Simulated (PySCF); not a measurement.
# C₃H₈AlNO: a tour of settings, part 2 of 2

PySCF 2.14.0. Atoms count from 0. Earlier steps stand in the parts before.

## 4. Spin-spin couplings: WP04/IGLO-II in dichloromethane

Job settings and geometry (Å):

```
{"job": {"kind": "j", "xc": "WP04", "basis": "IGLO-II", "solvent": "dichloromethane"}, "charge": 0, "multiplicity": 1}
O     -1.313521    -1.420201    -0.154535
C     -1.676613    -0.112433    -0.441461
C     -1.258790     0.880964     0.690366
C      0.159702     0.932576     0.717766
N      1.306895     0.884673     0.658260
Al     2.538045    -0.388529    -0.251907
H     -0.375857    -1.564372    -0.356910
H     -1.252373     0.236600    -1.391269
H     -2.768242    -0.098079    -0.508902
H     -1.627591     0.506202     1.648547
H     -1.676836     1.870597     0.497435
H      3.627336     0.571270    -0.814443
H      1.504589    -1.000564    -1.305808
H      2.812579    -1.299178     0.990697
```

With the program's defaults for keys left out, this is: WP04/IGLO-II indirect spin-spin coupling, non-relativistic, IEF-PCM dichloromethane.

The log of the run:

```text
coarse grid: 11992 points
cycle   1  E = -500.0354529103  dE =  4.895e-01  |g| = 1.054e+00  |ddm| = 2.852e+00
cycle   2  E = -499.5389884233  dE =  4.965e-01  |g| = 1.889e+00  |ddm| = 1.858e+00
cycle   3  E = -500.1991380389  dE = -6.601e-01  |g| = 3.705e-01  |ddm| = 1.412e+00
cycle   4  E = -500.2241757541  dE = -2.504e-02  |g| = 1.634e-01  |ddm| = 2.404e-01
cycle   5  E = -500.2291218940  dE = -4.946e-03  |g| = 3.517e-02  |ddm| = 9.234e-02
cycle   6  E = -500.2293613543  dE = -2.395e-04  |g| = 7.953e-03  |ddm| = 2.308e-02
cycle   7  E = -500.2293747506  dE = -1.340e-05  |g| = 1.721e-03  |ddm| = 5.531e-03
cycle   8  E = -500.2293753843  dE = -6.338e-07  |g| = 4.536e-04  |ddm| = 1.459e-03
final grid: 110696 points
cycle   9  E = -500.2375001557  dE = -9.137e-05  |g| = 7.266e-03  |ddm| = 3.272e-02
cycle  10  E = -500.2374922794  dE =  7.876e-06  |g| = 9.522e-03  |ddm| = 8.932e-03
cycle  11  E = -500.2375092015  dE = -1.692e-05  |g| = 1.949e-03  |ddm| = 5.694e-03
cycle  12  E = -500.2375097206  dE = -5.191e-07  |g| = 9.261e-04  |ddm| = 1.252e-03
cycle  13  E = -500.2375098680  dE = -1.474e-07  |g| = 3.367e-04  |ddm| = 5.150e-04
cycle  14  E = -500.2375098916  dE = -2.362e-08  |g| = 4.983e-05  |ddm| = 2.019e-04
cycle  15  E = -500.2375098921  dE = -4.587e-10  |g| = 1.436e-05  |ddm| = 3.815e-05
converged SCF energy = -500.2375098921

Indirect spin-spin couplings (Hz)
  i      j    bonds     total        FC       PSO       DSO        SD
  0 O    1 C    1     26.542    26.236     0.410    -0.104         -
  0 O    2 C    2     -1.251    -1.512     0.258     0.004         -
  0 O    3 C    3     -0.455    -0.453     0.013    -0.015         -
  0 O    6 H    1    -68.470   -58.409    -9.664    -0.397         -
  0 O    7 H    2     -1.283    -0.968    -0.514     0.198         -
  0 O    8 H    2    -12.216   -11.772    -0.566     0.122         -
  0 O    9 H    3     -0.646    -0.569    -0.070    -0.008         -
  0 O   10 H    3     -3.746    -3.919    -0.102     0.276         -
  0 O   11 H    6     -0.413    -0.426    -0.088     0.102         -
  0 O   12 H    6     -2.220    -2.282     0.167    -0.105         -
  1 C    2 C    1     28.258    28.441    -0.421     0.238         -
  1 C    3 C    2     -3.594    -3.471    -0.196     0.074         -
  1 C    4 N    3     -0.894    -0.865     0.092     0.018    -0.139
  1 C    5 Al   4     -0.258    -0.252     0.002    -0.008         -
  1 C    6 H    2     -3.726    -3.497     0.354    -0.583         -
  1 C    7 H    1    159.899   159.203    -0.265     0.962         -
  1 C    8 H    1    166.651   166.025    -0.296     0.922         -
  1 C    9 H    2     -7.307    -7.299     0.048    -0.056         -
  1 C   10 H    2     -3.281    -3.377     0.158    -0.062         -
  1 C   12 H    5      0.299     0.288    -0.149     0.161         -
  2 C    3 C    1     66.066    68.596    -2.790     0.261         -
  2 C    4 N    2      2.906     2.604     0.379     0.060    -0.137
  2 C    5 Al   3      0.322     0.303     0.061    -0.042         -
  2 C    6 H    3     -1.054    -1.041     0.164    -0.177         -
  2 C    7 H    2     -0.370    -0.290    -0.012    -0.068         -
  2 C    8 H    2     -0.012     0.049    -0.011    -0.050         -
  2 C    9 H    1    153.649   152.384     0.393     0.872         -
  2 C   10 H    1    151.941   150.657     0.448     0.836         -
  2 C   12 H    4     -0.466    -0.445     0.006    -0.027         -
  2 C   13 H    4     -0.525    -0.492     0.100    -0.133         -
  3 C    4 N    1    -27.907   -21.075    -0.331    -0.035    -6.467
  3 C    5 Al   2      0.550     0.160     0.455    -0.065         -
  3 C    7 H    3      3.484     3.440    -0.184     0.228         -
  3 C    8 H    3     12.792    12.742     0.420    -0.370         -
  3 C    9 H    2    -10.956   -10.741    -0.202    -0.013         -
  3 C   10 H    2    -11.952   -11.758    -0.138    -0.056         -
  3 C   11 H    3      3.647     3.466     0.520    -0.339         -
  3 C   12 H    3      1.213     1.363    -0.226     0.077         -
  3 C   13 H    3      2.403     2.431     0.154    -0.182         -
  4 N    5 Al   1      3.999     3.542     0.558    -0.049    -0.052
  4 N    7 H    4      0.192     0.146     0.070     0.027    -0.051
  4 N    8 H    4     -0.787    -0.786    -0.193     0.171     0.021
  4 N    9 H    3     -1.627    -1.483    -0.364     0.183     0.038
  4 N   10 H    3     -1.572    -1.443    -0.377     0.190     0.058
  4 N   11 H    2     -5.714    -5.661     0.020    -0.022    -0.051
  4 N   12 H    2     -2.523    -2.562     0.014    -0.020     0.044
  4 N   13 H    2     -5.046    -5.012     0.005    -0.043     0.005
  5 Al   6 H    6     -1.095    -1.101    -0.425     0.431         -
  5 Al   8 H    5     -0.219    -0.201     0.224    -0.242         -
  5 Al   9 H    4     -0.804    -0.785     0.179    -0.198         -
  5 Al  10 H    4     -0.829    -0.803     0.217    -0.243         -
  5 Al  11 H    1    274.710   275.860    -1.326     0.177         -
  5 Al  12 H    1    229.787   230.734    -1.192     0.244         -
  5 Al  13 H    1    260.411   261.490    -1.278     0.199         -
  6 H    7 H    3      5.388     5.568    -0.042    -0.138         -
  6 H    8 H    3     14.474    14.720     4.220    -4.466         -
  6 H    9 H    4     -0.350    -0.136     1.100    -1.314         -
  6 H   10 H    4     -0.554    -0.350     1.852    -2.055         -
  6 H   11 H    7     -0.293    -0.125     0.138    -0.306         -
  7 H    8 H    2    -14.630   -14.510     2.106    -2.226         -
  7 H    9 H    3     10.028    10.212     2.572    -2.756         -
  7 H   10 H    3      1.219     1.281     0.295    -0.357         -
  8 H    9 H    3      4.291     4.365     0.308    -0.382         -
  8 H   10 H    3      3.114     3.161     0.107    -0.154         -
  8 H   11 H    6     -0.194    -0.060     0.750    -0.885         -
  8 H   12 H    6      0.270     0.307     0.738    -0.775         -
  9 H   10 H    2    -20.923   -20.869     2.388    -2.443         -
  9 H   11 H    5      0.347     0.510     0.800    -0.963         -
  9 H   12 H    5      0.578     0.662     0.606    -0.689         -
  9 H   13 H    5      1.528     1.594     0.179    -0.245         -
 10 H   13 H    5      1.721     1.854     0.830    -0.963         -
 11 H   12 H    2     12.705    13.211     1.213    -1.719         -
 11 H   13 H    2     10.051    10.644     1.564    -2.157         -
 12 H   13 H    2     12.992    13.459     1.069    -1.536         -
```

Wall time 28 s (1 thread of Arm Neoverse V1, shared host); peak memory 0.9 GiB.

A choice of the couplings up to four bonds, sorted by the number of bonds, with means over like pairs; isotopes 27Al, 13C, 1H, 15N, 17O:

```tsv
pair	bonds	J (Hz)	Fermi contact (Hz)	dihedral (°)
Al5–H11	1	255.0	256.0	–
C1–H7	1	163.3	162.6	–
C2–H9	1	152.8	151.5	–
O0–H6	1	-68.5	-58.4	–
C2–C3	1	66.1	68.6	–
C1–C2	1	28.3	28.4	–
C3–N4	1	-27.9	-21.1	–
O0–C1	1	26.5	26.2	–
N4–Al5	1	4.0	3.5	–
H9–H10	2	-20.9	-20.9	–
H7–H8	2	-14.6	-14.5	–
H11–H12	2	11.9	12.4	–
C3–H9	2	-11.5	-11.2	–
O0–H7	2	-6.7	-6.4	–
C1–H9	2	-5.3	-5.3	–
N4–H11	2	-4.4	-4.4	–
C1–H6	2	-3.7	-3.5	–
C1–C3	2	-3.6	-3.5	–
H6–H7	3	9.9	10.1	–
C3–H7	3	8.1	8.1	–
H7–H9	3	6.6	6.7	–
H7–H10	3	2.8	2.8	63
C3–H11	3	2.4	2.4	–
O0–H9	3	-2.2	-2.2	–
N4–H9	3	-1.6	-1.5	–
C2–H6	3	-1.1	-1.0	-80
```

Where two rows join the same classes of atoms, they are the two kinds of pair (J and J′ of an AA′XX′ pattern), each a mean over its own pairs alone.

The spin-dipole term was solved for some atoms only; pairs without it lack that part.

The response was solved for the nuclei of C, H, N alone, so couplings that need other nuclei can be missing.

Quadrupole couplings from the field gradients of the same density:

```tsv
atom	isotope	eQq/h (MHz)	η
Al5	27Al	30.9	0.23
O0	17O	11.8	0.98
N4	14N	-2.702	0.12
```

Joined with the shifts from before (X3LYP/ANO-RCC-VDZP, unscaled), the couplings predict the line list below for 500 MHz. Couplings to quadrupolar nuclei are left out.

¹H NMR δ 4.44 (t, J = 5.3 Hz, 2H), 4.01 (br, 3H), 3.28 (br s, 1H), 2.54 (t, J = 5.3 Hz, 2H). The letters are first-order; like nuclei with unlike couplings give more lines.

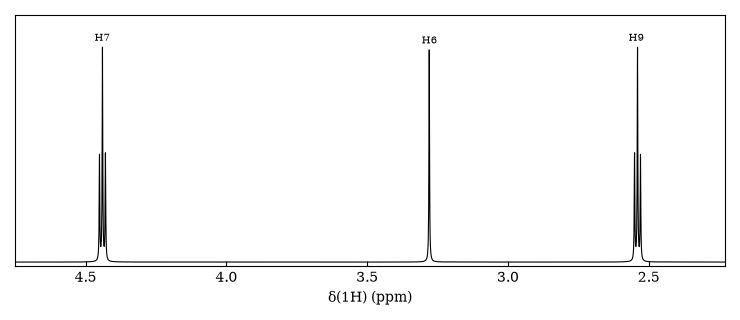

Simulated proton spectrum at 500 MHz, by exact diagonalisation of each spin system; lines 1.2 Hz wide, exchangeable protons uncoupled, protons on B, Al or Ga left out.

## 5. NMR shieldings: PBE0/pcSseg-0

Same as in step 4 but for these lines:

```diff
@@ -1,2 +1,2 @@
-{"job": {"kind": "j", "xc": "WP04", "basis": "IGLO-II", "solvent": "dichloromethane"}, "charge": 0, "multiplicity": 1}
+{"job": {"kind": "nmr", "xc": "PBE0", "basis": "pcSseg-0", "pop": true, "scf": {"guess": "sap"}}, "charge": 0, "multiplicity": 1}
 O     -1.313521    -1.420201    -0.154535
```

Level: GIAO PBE0/pcSseg-0 NMR shielding, non-relativistic, gas phase.

The log of the run:

```text
final grid: 110696 points
cycle   1  E = -446.8747486841  dE =  3.762e+01  |g| = 7.095e+00  |ddm| = 2.870e+01
cycle   2  E = -356.6744949529  dE =  9.020e+01  |g| = 9.242e+00  |ddm| = 5.161e+01
cycle   3  E = -485.2026639854  dE = -1.285e+02  |g| = 3.922e+00  |ddm| = 4.474e+01
cycle   4  E = -484.3214013784  dE =  8.813e-01  |g| = 3.651e+00  |ddm| = 1.239e+01
cycle   5  E = -489.3959813296  dE = -5.075e+00  |g| = 1.871e+00  |ddm| = 1.076e+01
cycle   6  E = -490.1325125585  dE = -7.365e-01  |g| = 6.265e-01  |ddm| = 1.797e+00
cycle   7  E = -490.1973956027  dE = -6.488e-02  |g| = 3.308e-01  |ddm| = 9.644e-01
cycle   8  E = -490.2107615805  dE = -1.337e-02  |g| = 2.162e-01  |ddm| = 4.814e-01
cycle   9  E = -490.2201983355  dE = -9.437e-03  |g| = 1.065e-01  |ddm| = 1.786e-01
cycle  10  E = -490.2227350488  dE = -2.537e-03  |g| = 3.658e-02  |ddm| = 9.930e-02
cycle  11  E = -490.2230523957  dE = -3.173e-04  |g| = 8.396e-03  |ddm| = 5.044e-02
cycle  12  E = -490.2230709881  dE = -1.859e-05  |g| = 1.673e-03  |ddm| = 1.341e-02
cycle  13  E = -490.2230715939  dE = -6.058e-07  |g| = 4.335e-04  |ddm| = 1.791e-03
cycle  14  E = -490.2230716345  dE = -4.062e-08  |g| = 3.037e-05  |ddm| = 4.127e-04
cycle  15  E = -490.2230716349  dE = -3.286e-10  |g| = 7.472e-06  |ddm| = 7.812e-05
converged SCF energy = -490.2230716349

GIAO shielding tensors (ppm)
atom      isotropic    diamagn.    paramagn.     s11        s22        s33       span
  0 O      292.217     394.741    -102.524    239.066    317.090    320.495     81.428
  1 C      128.827     238.611    -109.784     90.312    127.452    168.716     78.404
  2 C      169.307     242.399     -73.092    151.528    173.126    183.268     31.740
  3 C       45.664     282.177    -236.513    -80.391    -57.411    274.794    355.185
  4 N       23.699     341.654    -317.955   -139.236    -98.394    308.726    447.963
  5 Al     422.392     795.084    -372.692    398.152    426.023    443.001     44.850
  6 H       31.544      30.276       1.268     23.200     28.481     42.951     19.751
  7 H       28.233      27.459       0.774     24.663     27.718     32.317      7.654
  8 H       28.467      28.717      -0.251     22.711     28.176     34.513     11.803
  9 H       30.113      27.467       2.646     25.802     28.459     36.078     10.277
 10 H       30.818      28.364       2.454     25.793     28.847     37.813     12.020
 11 H       28.440      30.187      -1.747     25.154     27.377     32.789      7.636
 12 H       28.185      31.427      -3.243     24.017     29.972     30.565      6.549
 13 H       28.109      30.279      -2.170     24.954     27.413     31.959      7.005
```

Run time: 7.5 s. Hardware: 1 thread of Arm Neoverse V1, shared host; peak memory 0.48 GiB.

This run: δ C3 150.2, C1 67.0, C2 26.5, O0 48.4, H11 5.05, H7 4.94 ppm (means over like atoms).

## 6. NMR shieldings: PBE0/pcSseg-1

Same as in step 5 but for these lines:

```diff
@@ -1,2 +1,2 @@
-{"job": {"kind": "nmr", "xc": "PBE0", "basis": "pcSseg-0", "pop": true, "scf": {"guess": "sap"}}, "charge": 0, "multiplicity": 1}
+{"job": {"kind": "nmr", "xc": "PBE0", "basis": "pcSseg-1", "pop": true, "scf": {"guess": "atom"}, "grid": 3}, "charge": 0, "multiplicity": 1}
 O     -1.313521    -1.420201    -0.154535
```

Level: GIAO PBE0/pcSseg-1 NMR shielding, non-relativistic, gas phase.

The log of the run:

```text
final grid: 167984 points
cycle   1  E = -490.8188186842  dE =  1.359e+00  |g| = 1.066e+00  |ddm| = 3.382e+00
cycle   2  E = -490.5842700287  dE =  2.345e-01  |g| = 1.492e+00  |ddm| = 1.944e+00
cycle   3  E = -491.0192007012  dE = -4.349e-01  |g| = 4.123e-01  |ddm| = 1.327e+00
cycle   4  E = -491.0562455366  dE = -3.704e-02  |g| = 9.272e-02  |ddm| = 2.809e-01
cycle   5  E = -491.0577548817  dE = -1.509e-03  |g| = 3.442e-02  |ddm| = 8.006e-02
cycle   6  E = -491.0579824836  dE = -2.276e-04  |g| = 6.152e-03  |ddm| = 2.775e-02
cycle   7  E = -491.0579898429  dE = -7.359e-06  |g| = 1.597e-03  |ddm| = 4.776e-03
cycle   8  E = -491.0579904587  dE = -6.158e-07  |g| = 3.813e-04  |ddm| = 1.465e-03
cycle   9  E = -491.0579904912  dE = -3.252e-08  |g| = 8.065e-05  |ddm| = 3.253e-04
cycle  10  E = -491.0579904926  dE = -1.370e-09  |g| = 2.363e-05  |ddm| = 6.941e-05
cycle  11  E = -491.0579904927  dE = -1.201e-10  |g| = 6.811e-06  |ddm| = 2.203e-05
converged SCF energy = -491.0579904927

GIAO shielding tensors (ppm)
atom      isotropic    diamagn.    paramagn.     s11        s22        s33       span
  0 O      284.796     391.118    -106.322    247.931    302.125    304.333     56.401
  1 C      122.718     244.106    -121.388     88.495    119.492    160.168     71.673
  2 C      163.319     252.931     -89.612    149.306    164.068    176.583     27.277
  3 C       44.605     269.051    -224.446    -81.119    -57.438    272.372    353.491
  4 N       20.769     337.400    -316.631   -140.992   -102.285    305.583    446.575
  5 Al     435.790     795.758    -359.968    417.730    438.584    451.055     33.325
  6 H       28.973      33.754      -4.781     19.994     25.945     40.979     20.984
  7 H       26.974      30.474      -3.499     23.403     26.389     31.132      7.730
  8 H       27.389      28.041      -0.652     22.167     27.174     32.828     10.661
  9 H       28.842      28.817       0.025     25.013     26.945     34.567      9.555
 10 H       29.390      28.469       0.921     24.687     27.294     36.189     11.502
 11 H       27.780      29.494      -1.713     24.781     26.153     32.407      7.626
 12 H       27.422      31.638      -4.217     23.903     28.685     29.676      5.773
 13 H       27.417      29.815      -2.398     24.520     26.330     31.400      6.880
```

It took 21 s on 1 thread of Arm Neoverse V1, shared host; peak memory 0.72 GiB.

In short: δ C3 142.3, C1 64.2, C2 23.6, O0 51.3, H7 4.54, H11 4.18 ppm (means over like atoms).

## 7. Run by run: NMR shifts

Shifts (ppm) of some atoms, chosen among heavy atoms and hydrogens apart, means over like atoms, with basis size and wall time:

```tsv
run	C3	C1	C2	H11	H6	O0	N4	functions	time
X3LYP/ANO-RCC-VDZP	130.6	63.2	21.3	4.01	3.28	43.9	246.6	128	27 s
PBE0/pcSseg-0	150.2	67.0	26.5	5.05	1.75	48.4	245.4	74	7.5 s
PBE0/pcSseg-1	142.3	64.2	23.6	4.18	2.74	51.3	247.0	149	21 s
```

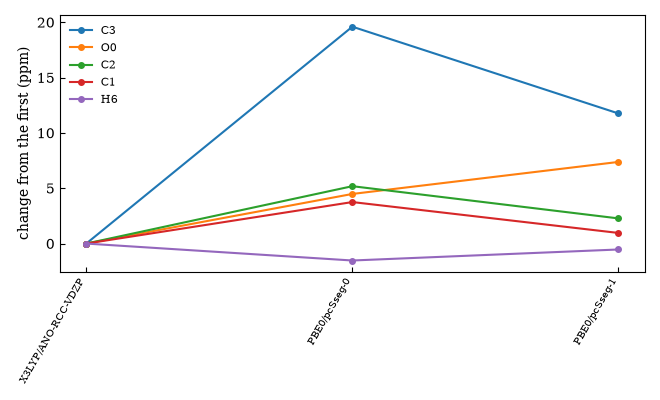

How five of the tabulated atoms move from run to run.

## 8. Summary of results

What follows sums up all 2 parts.

| quantity | value |
| --- | --- |
| ¹³C shifts against TMS (X3LYP/ANO-RCC-VDZP) | 130.6, 63.2, 21.3 ppm |
| ¹H shifts against TMS (X3LYP/ANO-RCC-VDZP, means over atoms taken as alike) | 4.44, 4.01, 3.28, 2.54 ppm |
| ¹⁷O shifts against H2O (X3LYP/ANO-RCC-VDZP) | 43.9 ppm |
| ¹⁵N shifts against NH3 (X3LYP/ANO-RCC-VDZP) | 246.6 ppm |
| shieldings of Al (X3LYP/ANO-RCC-VDZP) | Al5 337.3 ppm |
| largest coupling of the table (WP04/IGLO-II) | ¹J(Al,H) Al5–H11, 255.0 Hz |
| range of the shift of C3 | 130.6 to 150.2 ppm |
| property runs in this session | 5, of which 0 failed and 1 gave unsound results |

In words: Single values in the summary come from the first run of each kind that ended normally (X3LYP/ANO-RCC-VDZP; WP04/IGLO-II), which need not be the best level. At X3LYP/ANO-RCC-VDZP: Shielding is most anisotropic at N4 (span 430 ppm, paramagnetic term -303 ppm). Of the pairs tabulated at WP04/IGLO-II, Al5–H11 (mean over like pairs) couples most strongly (255.0 Hz; Fermi contact 256.0 Hz). Couplings across rotatable bonds belong to this one conformer; where others are populated, the observed values are averages, and the simulated multiplets take (2 J gauche + J anti)/3 across rotating chain bonds. Among the atoms with a shift in every run: Across the 3 runs the shift of C3 moves most, between 130.6 (X3LYP/ANO-RCC-VDZP) and 150.2 ppm (PBE0/pcSseg-0). Part of that comes from the computed reference.
